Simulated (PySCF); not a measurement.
**Run report: Si$_{5}$H$_{12}$O, geometry relaxation**

Si$_{5}$H$_{12}$O, SMILES [SiH3]O[Si]([SiH3])([SiH3])[SiH3], computed with PBE0-D3(BJ)/def2-SVP geometry optimisation, gas phase (PySCF 2.14.0).

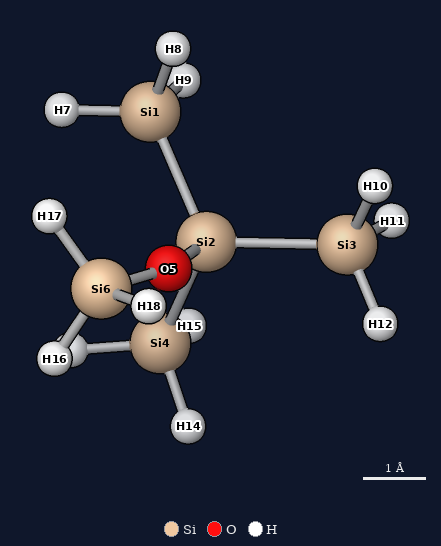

**Figure 1.** The structure as given in the input (ball-and-stick view, seen at a tilt; atoms are numbered from 1 in the order of the input). Bond lengths as drawn: H–Si 1.45 to 1.51 Å, O–Si 1.60 to 1.66 Å and Si–Si 2.31 to 2.34 Å.

### The input
```
{"job": {"xc": "PBE0", "basis": "def2-SVP", "d3": "d3bj", "grid": 2, "kind": "geom", "shake": 0.01}, "charge": 0, "multiplicity": 1}
Si    -0.617666    -0.030639     2.325214
Si    -0.264231     0.342131     0.040232
Si     0.460186     2.486450    -0.529488
Si    -1.908114    -0.513264    -1.334172
O      1.079872    -0.567037    -0.320761
Si     2.004858    -1.864771    -0.453858
H     -0.932136    -1.399522     2.680150
H      0.486661     0.392374     3.195305
H     -1.798511     0.792962     2.770200
H      1.639989     2.961176     0.250809
H     -0.605072     3.449430    -0.248100
H      0.849556     2.667750    -1.925888
H     -2.276456    -1.923721    -1.111000
H     -1.695590    -0.403002    -2.764387
H     -3.195779     0.204347    -1.088966
H      1.344976    -2.770120    -1.373008
H      2.139530    -2.457188     0.874759
H      3.269154    -1.361714    -0.961124
```

The first line tells a small driver script what to run in PySCF; the rest is the geometry in Å.

Launch command:
```bash
OMP_NUM_THREADS=1 python <driver script> task.json out
```

### What the program printed
```
step   0  E = -1528.73867768  max force = 0.027569
step   1  E = -1528.75475687  max force = 0.008128
step   2  E = -1528.75543280  max force = 0.004749
step   3  E = -1528.75590178  max force = 0.002202
step   4  E = -1528.75613807  max force = 0.002590
step   5  E = -1528.75642493  max force = 0.003455
step   6  E = -1528.75652535  max force = 0.002150
step   7  E = -1528.75660542  max force = 0.001374
step   8  E = -1528.75668429  max force = 0.001514
step   9  E = -1528.75676051  max force = 0.001565
step  10  E = -1528.75679051  max force = 0.000965
step  11  E = -1528.75679809  max force = 0.000199
optimisation converged
```

### Trajectory as extended XYZ (Å, eV, eV/Å), 12 frames, from step=0 to step=11
```
18
Properties=species:S:1:pos:R:3:forces:R:3 step=0 energy=-41599.09828
Si   -0.6177   -0.0306    2.3252   -0.8239   1.1021   0.0745
Si   -0.2642    0.3421    0.0402    0.7359  -0.2451   0.0478
Si    0.4602    2.4865   -0.5295    0.0478   0.2788   0.5400
Si   -1.9081   -0.5133   -1.3342   -1.2319   0.1900   0.3869
O     1.0799   -0.5670   -0.3208   -0.8092   1.4176   0.0781
Si    2.0049   -1.8648   -0.4539    0.4447  -0.3811   0.1099
H    -0.9321   -1.3995    2.6801   -0.1384  -0.9675  -0.0331
H     0.4867    0.3924    3.1953    0.5796   0.1729   0.0769
H    -1.7985    0.7930    2.7702    0.0499  -0.0549  -0.0860
H     1.6400    2.9612    0.2508    0.0812  -0.2443   0.2176
H    -0.6051    3.4494   -0.2481   -0.5447   0.4346   0.0979
H     0.8496    2.6677   -1.9259    0.0545  -0.2187  -0.7166
H    -2.2765   -1.9237   -1.1110    0.2168  -0.4772   0.2916
H    -1.6956   -0.4030   -2.7644    0.4888   0.2038  -0.8416
H    -3.1958    0.2044   -1.0890   -0.0549   0.1944   0.0932
H     1.3450   -2.7701   -1.3730   -0.1753  -0.7985  -0.5725
H     2.1395   -2.4572    0.8748    0.2282  -0.4932   0.5296
H     3.2691   -1.3617   -0.9611    0.8509  -0.1137  -0.2944
18
Properties=species:S:1:pos:R:3:forces:R:3 step=1 energy=-41599.53582
Si   -0.6657    0.0263    2.3220   -0.1690   0.2461   0.0165
Si   -0.2491    0.3499    0.0343    0.4179  -0.2585  -0.0544
Si    0.3943    2.5398   -0.4965   -0.0733   0.0884   0.1192
Si   -1.9679   -0.4739   -1.3196   -0.3428   0.0773   0.1182
O     1.1114   -0.5624   -0.3354    0.0054   0.1019  -0.0238
Si    2.0562   -1.9074   -0.4699   -0.0639   0.0559   0.0739
H    -0.9575   -1.4068    2.5977    0.0289  -0.1477   0.0092
H     0.5129    0.4654    3.1268    0.0747  -0.0383  -0.0023
H    -1.8449    0.8329    2.7643   -0.0342   0.0151  -0.0165
H     1.5793    2.9226    0.3315    0.0262  -0.0346  -0.0055
H    -0.6970    3.5196   -0.2183   -0.0748   0.0233   0.0000
H     0.7596    2.6240   -1.9398    0.0214  -0.0230  -0.0695
H    -2.2210   -1.9160   -1.0177    0.0774  -0.0467  -0.0141
H    -1.6304   -0.3168   -2.7609    0.0845  -0.0192  -0.1115
H    -3.2454    0.2619   -1.0594    0.0083   0.0383   0.0080
H     1.4310   -2.8837   -1.4040   -0.0430  -0.0755  -0.0681
H     2.2236   -2.5568    0.8634    0.0041  -0.0241   0.0442
H     3.3919   -1.5126   -0.9923    0.0519   0.0213  -0.0233
18
Properties=species:S:1:pos:R:3:forces:R:3 step=2 energy=-41599.55421
Si   -0.6667    0.0360    2.3148   -0.0943   0.0894   0.0209
Si   -0.2265    0.3424    0.0280    0.2442  -0.1862  -0.0506
Si    0.3809    2.5469   -0.4892   -0.0544   0.0554   0.0448
Si   -1.9741   -0.4623   -1.3139   -0.1481   0.0486   0.0351
O     1.1330   -0.5673   -0.3427   -0.0269   0.1246  -0.0234
Si    2.0631   -1.9229   -0.4690   -0.0248  -0.0451   0.0301
H    -0.9481   -1.4072    2.5885    0.0208  -0.0137   0.0060
H     0.5185    0.4684    3.1183    0.0124  -0.0258   0.0010
H    -1.8521    0.8440    2.7443    0.0079  -0.0103  -0.0207
H     1.5675    2.9336    0.3355    0.0064  -0.0039  -0.0106
H    -0.7310    3.5074   -0.2043   -0.0110  -0.0225  -0.0054
H     0.7421    2.6358   -1.9374    0.0029   0.0012  -0.0030
H    -2.2096   -1.9103   -1.0177    0.0274  -0.0071  -0.0151
H    -1.6264   -0.3081   -2.7599    0.0162  -0.0153  -0.0061
H    -3.2452    0.2826   -1.0437    0.0288   0.0080   0.0017
H     1.4270   -2.9028   -1.4014   -0.0002  -0.0011  -0.0004
H     2.2235   -2.5678    0.8705   -0.0026   0.0002  -0.0033
H     3.4054   -1.5425   -0.9943   -0.0047   0.0035  -0.0012
18
Properties=species:S:1:pos:R:3:forces:R:3 step=3 energy=-41599.56697
Si   -0.6608    0.0478    2.2976    0.0340  -0.0581  -0.0101
Si   -0.1812    0.3281    0.0132   -0.0096  -0.0496  -0.0059
Si    0.3575    2.5578   -0.4784    0.0014  -0.0218  -0.0217
Si   -1.9718   -0.4443   -1.3041    0.0866  -0.0053  -0.0226
O     1.1756   -0.5747   -0.3603   -0.0040   0.1132  -0.0371
Si    2.0730   -1.9544   -0.4683    0.0038  -0.1058   0.0055
H    -0.9323   -1.4000    2.5777   -0.0067   0.0503   0.0089
H     0.5196    0.4759    3.1126   -0.0280   0.0043   0.0140
H    -1.8555    0.8562    2.6946    0.0039   0.0000  -0.0086
H     1.5396    2.9705    0.3402   -0.0083   0.0251  -0.0053
H    -0.7927    3.4676   -0.1767    0.0098  -0.0264   0.0039
H     0.7058    2.6735   -1.9297   -0.0059   0.0227   0.0245
H    -2.1970   -1.8972   -1.0215   -0.0302   0.0125  -0.0038
H    -1.6298   -0.2900   -2.7549   -0.0371  -0.0001   0.0352
H    -3.2241    0.3178   -1.0073    0.0040   0.0008   0.0071
H     1.4146   -2.9325   -1.3904    0.0142   0.0294   0.0243
H     2.2166   -2.5866    0.8799   -0.0044   0.0102  -0.0163
H     3.4242   -1.6093   -0.9978   -0.0234  -0.0016   0.0080
18
Properties=species:S:1:pos:R:3:forces:R:3 step=4 energy=-41599.57340
Si   -0.6486    0.0516    2.2818    0.0666  -0.0874  -0.0121
Si   -0.1439    0.3182   -0.0002   -0.1175   0.0152   0.0284
Si    0.3414    2.5650   -0.4719    0.0275  -0.0413  -0.0412
Si   -1.9594   -0.4336   -1.2984    0.1332  -0.0240  -0.0378
O     1.2122   -0.5784   -0.3775    0.0415   0.0817  -0.0491
Si    2.0783   -1.9807   -0.4679    0.0010  -0.0961   0.0060
H    -0.9210   -1.3937    2.5737   -0.0161   0.0498   0.0049
H     0.5167    0.4856    3.1154   -0.0325   0.0164   0.0113
H    -1.8521    0.8614    2.6472    0.0035   0.0038  -0.0048
H     1.5135    3.0102    0.3439   -0.0132   0.0252  -0.0003
H    -0.8406    3.4262   -0.1526    0.0086  -0.0175   0.0090
H     0.6757    2.7141   -1.9236   -0.0070   0.0211   0.0240
H    -2.1948   -1.8870   -1.0264   -0.0400   0.0163   0.0041
H    -1.6412   -0.2733   -2.7539   -0.0403   0.0063   0.0336
H    -3.1946    0.3434   -0.9725   -0.0051  -0.0011   0.0093
H     1.3982   -2.9538   -1.3789    0.0121   0.0251   0.0201
H     2.2053   -2.5990    0.8880   -0.0029   0.0083  -0.0130
H     3.4363   -1.6703   -1.0000   -0.0194  -0.0018   0.0075
18
Properties=species:S:1:pos:R:3:forces:R:3 step=5 energy=-41599.58121
Si   -0.6202    0.0520    2.2535    0.0584  -0.0690  -0.0001
Si   -0.0831    0.3058   -0.0237   -0.1777   0.0579   0.0635
Si    0.3178    2.5756   -0.4636    0.0401  -0.0316  -0.0415
Si   -1.9294   -0.4194   -1.2919    0.0939  -0.0281  -0.0365
O     1.2750   -0.5789   -0.4097    0.1026   0.0338  -0.0582
Si    2.0809   -2.0221   -0.4657   -0.0170  -0.0425   0.0139
H    -0.9010   -1.3856    2.5671   -0.0157   0.0198  -0.0042
H     0.5111    0.5053    3.1220   -0.0174   0.0203  -0.0007
H    -1.8381    0.8635    2.5644    0.0013   0.0063   0.0000
H     1.4661    3.0794    0.3515   -0.0108   0.0087   0.0069
H    -0.9133    3.3506   -0.1120    0.0020  -0.0010   0.0103
H     0.6243    2.7866   -1.9128   -0.0046   0.0053   0.0096
H    -2.1950   -1.8699   -1.0342   -0.0254   0.0108   0.0112
H    -1.6653   -0.2431   -2.7548   -0.0184   0.0087   0.0131
H    -3.1349    0.3801   -0.9119   -0.0089  -0.0022   0.0081
H     1.3601   -2.9827   -1.3558    0.0021   0.0045   0.0040
H     2.1764   -2.6124    0.9044   -0.0003   0.0001  -0.0020
H     3.4499   -1.7788   -1.0005   -0.0043  -0.0017   0.0025
18
Properties=species:S:1:pos:R:3:forces:R:3 step=6 energy=-41599.58394
Si   -0.6045    0.0465    2.2448    0.0184  -0.0235   0.0049
Si   -0.0672    0.3072   -0.0311   -0.1106   0.0206   0.0520
Si    0.3125    2.5811   -0.4632    0.0200  -0.0085  -0.0182
Si   -1.9143   -0.4187   -1.2937    0.0228  -0.0112  -0.0146
O     1.2956   -0.5710   -0.4225    0.1011   0.0270  -0.0524
Si    2.0733   -2.0317   -0.4623   -0.0291  -0.0107   0.0180
H    -0.8879   -1.3883    2.5628   -0.0059  -0.0014  -0.0058
H     0.5135    0.5122    3.1232   -0.0014   0.0105  -0.0054
H    -1.8276    0.8559    2.5420    0.0000   0.0031   0.0027
H     1.4509    3.1030    0.3543   -0.0034  -0.0031   0.0061
H    -0.9314    3.3298   -0.0996   -0.0006   0.0062   0.0045
H     0.6092    2.8125   -1.9106   -0.0012  -0.0045  -0.0006
H    -2.1917   -1.8670   -1.0379   -0.0053   0.0027   0.0077
H    -1.6723   -0.2335   -2.7583    0.0004   0.0044  -0.0011
H    -3.1131    0.3832   -0.8951   -0.0052  -0.0015   0.0027
H     1.3349   -2.9857   -1.3439   -0.0027  -0.0057  -0.0032
H     2.1538   -2.6095    0.9138    0.0003  -0.0035   0.0030
H     3.4473   -1.8202   -0.9964    0.0023  -0.0008  -0.0003
18
Properties=species:S:1:pos:R:3:forces:R:3 step=7 energy=-41599.58612
Si   -0.5857    0.0374    2.2384   -0.0231   0.0226   0.0061
Si   -0.0573    0.3138   -0.0371   -0.0179  -0.0298   0.0257
Si    0.3089    2.5897   -0.4639   -0.0070   0.0139   0.0104
Si   -1.8991   -0.4209   -1.2987   -0.0433   0.0075   0.0100
O     1.3139   -0.5540   -0.4361    0.0706   0.0361  -0.0392
Si    2.0563   -2.0346   -0.4561   -0.0311   0.0031   0.0185
H    -0.8652   -1.3978    2.5540    0.0054  -0.0155  -0.0038
H     0.5239    0.5158    3.1197    0.0123  -0.0032  -0.0061
H    -1.8144    0.8399    2.5334   -0.0003  -0.0023   0.0045
H     1.4404    3.1212    0.3566    0.0050  -0.0111   0.0021
H    -0.9418    3.3228   -0.0909    0.0003   0.0097  -0.0039
H     0.5987    2.8337   -1.9100    0.0021  -0.0105  -0.0077
H    -2.1793   -1.8685   -1.0433    0.0127  -0.0052   0.0007
H    -1.6724   -0.2266   -2.7637    0.0143  -0.0014  -0.0100
H    -3.0979    0.3758   -0.8870    0.0004  -0.0007  -0.0044
H     1.2976   -2.9809   -1.3286   -0.0048  -0.0093  -0.0055
H     2.1180   -2.5982    0.9270   -0.0004  -0.0044   0.0046
H     3.4365   -1.8625   -0.9874    0.0049   0.0005  -0.0020
18
Properties=species:S:1:pos:R:3:forces:R:3 step=8 energy=-41599.58827
Si   -0.5619    0.0256    2.2309   -0.0470   0.0495   0.0045
Si   -0.0461    0.3235   -0.0443    0.0494  -0.0570  -0.0008
Si    0.3036    2.6023   -0.4638   -0.0265   0.0257   0.0315
Si   -1.8823   -0.4238   -1.3052   -0.0778   0.0171   0.0270
O     1.3364   -0.5284   -0.4544    0.0271   0.0448  -0.0231
Si    2.0296   -2.0342   -0.4465   -0.0185  -0.0020   0.0142
H    -0.8290   -1.4132    2.5389    0.0127  -0.0199   0.0000
H     0.5430    0.5157    3.1113    0.0189  -0.0141  -0.0040
H    -1.7978    0.8152    2.5318   -0.0002  -0.0066   0.0050
H     1.4308    3.1392    0.3589    0.0106  -0.0137  -0.0024
H    -0.9519    3.3235   -0.0826    0.0022   0.0104  -0.0104
H     0.5872    2.8553   -1.9093    0.0043  -0.0116  -0.0106
H    -2.1554   -1.8730   -1.0517    0.0222  -0.0090  -0.0056
H    -1.6661   -0.2200   -2.7702    0.0201  -0.0055  -0.0128
H    -3.0852    0.3620   -0.8830    0.0045   0.0002  -0.0095
H     1.2439   -2.9698   -1.3071   -0.0049  -0.0073  -0.0045
H     2.0655   -2.5777    0.9458   -0.0016  -0.0025   0.0038
H     3.4170   -1.9160   -0.9731    0.0045   0.0014  -0.0023
18
Properties=species:S:1:pos:R:3:forces:R:3 step=9 energy=-41599.59034
Si   -0.5319    0.0099    2.2225   -0.0463   0.0503   0.0005
Si   -0.0343    0.3364   -0.0531    0.0805  -0.0495  -0.0232
Si    0.2968    2.6194   -0.4625   -0.0327   0.0241   0.0385
Si   -1.8645   -0.4280   -1.3134   -0.0720   0.0157   0.0315
O     1.3623   -0.4930   -0.4786   -0.0264   0.0391  -0.0003
Si    1.9903   -2.0284   -0.4333    0.0075  -0.0183   0.0052
H    -0.7768   -1.4359    2.5167    0.0131  -0.0139   0.0042
H     0.5739    0.5083    3.0971    0.0170  -0.0188  -0.0003
H    -1.7761    0.7795    2.5405    0.0000  -0.0071   0.0029
H     1.4243    3.1554    0.3604    0.0113  -0.0101  -0.0061
H    -0.9597    3.3355   -0.0751    0.0036   0.0074  -0.0124
H     0.5757    2.8759   -1.9082    0.0049  -0.0076  -0.0086
H    -2.1181   -1.8816   -1.0646    0.0202  -0.0074  -0.0091
H    -1.6519   -0.2148   -2.7778    0.0167  -0.0068  -0.0094
H    -3.0766    0.3401   -0.8852    0.0057   0.0015  -0.0104
H     1.1696   -2.9495   -1.2774   -0.0030  -0.0013  -0.0017
H     1.9939   -2.5425    0.9712   -0.0020   0.0011   0.0007
H     3.3844   -1.9805   -0.9529    0.0020   0.0017  -0.0020
18
Properties=species:S:1:pos:R:3:forces:R:3 step=10 energy=-41599.59116
Si   -0.5317    0.0082    2.2250   -0.0197   0.0245  -0.0032
Si   -0.0398    0.3398   -0.0517    0.0496  -0.0301  -0.0165
Si    0.2973    2.6225   -0.4616   -0.0168   0.0097   0.0211
Si   -1.8681   -0.4293   -1.3144   -0.0297   0.0074   0.0170
O     1.3582   -0.4864   -0.4797   -0.0295   0.0308   0.0018
Si    1.9834   -2.0232   -0.4319    0.0065  -0.0176   0.0040
H    -0.7691   -1.4405    2.5133    0.0060  -0.0048   0.0037
H     0.5824    0.5002    3.0932    0.0072  -0.0115   0.0016
H    -1.7750    0.7730    2.5564    0.0001  -0.0032   0.0007
H     1.4315    3.1482    0.3587    0.0057  -0.0036  -0.0043
H    -0.9522    3.3532   -0.0795    0.0024   0.0022  -0.0067
H     0.5807    2.8690   -1.9085    0.0027  -0.0022  -0.0033
H    -2.1094   -1.8853   -1.0669    0.0082  -0.0029  -0.0053
H    -1.6439   -0.2183   -2.7778    0.0065  -0.0041  -0.0032
H    -3.0870    0.3326   -0.8958    0.0028   0.0012  -0.0057
H     1.1600   -2.9445   -1.2736   -0.0004   0.0011  -0.0003
H     1.9865   -2.5344    0.9736   -0.0007   0.0013  -0.0008
H     3.3774   -1.9790   -0.9527   -0.0010   0.0020  -0.0009
18
Properties=species:S:1:pos:R:3:forces:R:3 step=11 energy=-41599.59136
Si   -0.5334    0.0085    2.2263    0.0020   0.0006  -0.0026
Si   -0.0423    0.3403   -0.0510    0.0047  -0.0030  -0.0015
Si    0.2977    2.6233   -0.4600   -0.0014  -0.0011   0.0028
Si   -1.8721   -0.4287   -1.3135    0.0034  -0.0003   0.0019
O     1.3544   -0.4852   -0.4802   -0.0102   0.0098  -0.0028
Si    1.9821   -2.0215   -0.4324    0.0039  -0.0083   0.0017
H    -0.7690   -1.4414    2.5125   -0.0009   0.0008   0.0014
H     0.5861    0.4931    3.0921   -0.0002  -0.0026   0.0014
H    -1.7750    0.7730    2.5640    0.0004   0.0005  -0.0001
H     1.4366    3.1431    0.3577    0.0005   0.0005  -0.0009
H    -0.9478    3.3619   -0.0814    0.0007  -0.0001  -0.0007
H     0.5837    2.8644   -1.9077    0.0003   0.0007   0.0005
H    -2.1075   -1.8860   -1.0675   -0.0013   0.0002  -0.0001
H    -1.6403   -0.2206   -2.7766   -0.0006  -0.0007   0.0006
H    -3.0934    0.3319   -0.9014   -0.0002   0.0005  -0.0011
H     1.1581   -2.9444   -1.2717    0.0001   0.0013   0.0004
H     1.9888   -2.5311    0.9736   -0.0004   0.0008  -0.0008
H     3.3747   -1.9746   -0.9565   -0.0008   0.0003  -0.0001
```

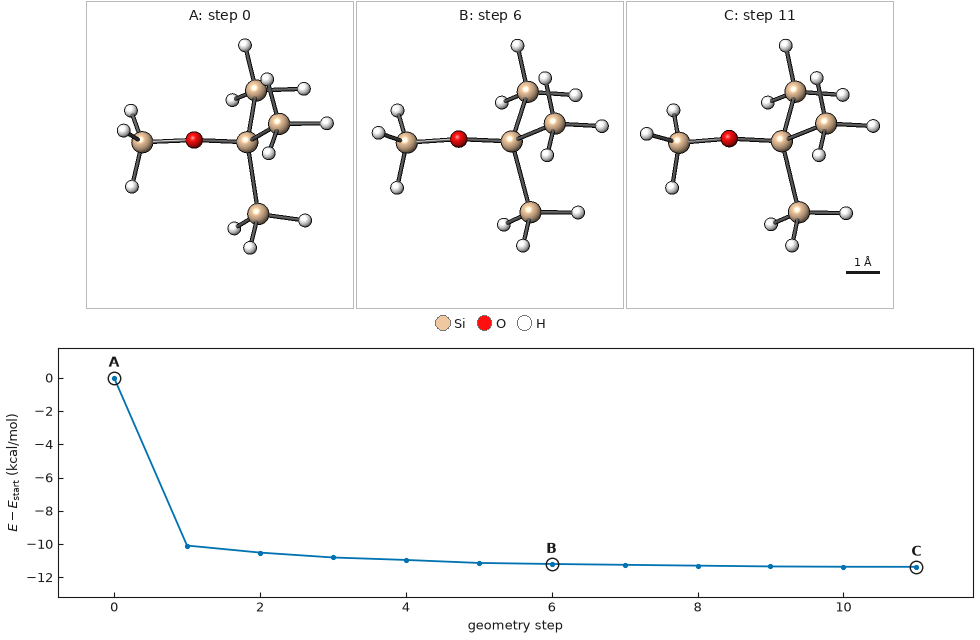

**Figure 2.** Frames of the relaxation (ball-and-stick view, seen at a tilt) above the curves, on which the letters mark them (steps are counted from 0).

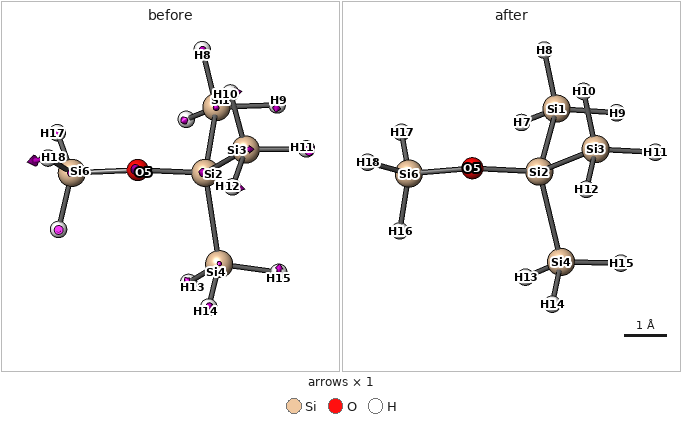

**Figure 3.** Before (left) and after (right) the relaxation, at one scale (ball-and-stick view, seen at a tilt). The pink arrows give the displacements, at true length. After 11 geometry steps the energy has fallen by 11.4 kcal/mol. The largest force component goes from 1.4 to 0.01 eV/Å. H18 moves most after the best rigid fit: 0.63 Å. By element the largest moves are H 0.63 Å, O 0.33 Å, Si 0.24 Å. Distances before and after: O5–Si6 1.599 → 1.660 Å, Si1–H7 1.449 → 1.497 Å, Si2–Si4 2.307 → 2.352 Å, Si6–H18 1.452 → 1.489 Å. Among the angles that change: Si2–O5–Si6 158.4° → 139.7°, Si3–Si2–O5 101.4° → 108.3°, Si1–Si2–Si4 114.5° → 108.1°. (Atoms are counted from 1 in the order of the input.)

### Key numbers

- outcome: converged
- total energy: −1528.756798 hartree
- dipole moment: 0.33 D
- point group: C1
- hardware: 1 CPU thread, shared host
- wall time: 3.1 min
- peak memory: 0.84 GiB

Hardware used: one thread of Arm Neoverse V2. The machine was shared with other jobs.
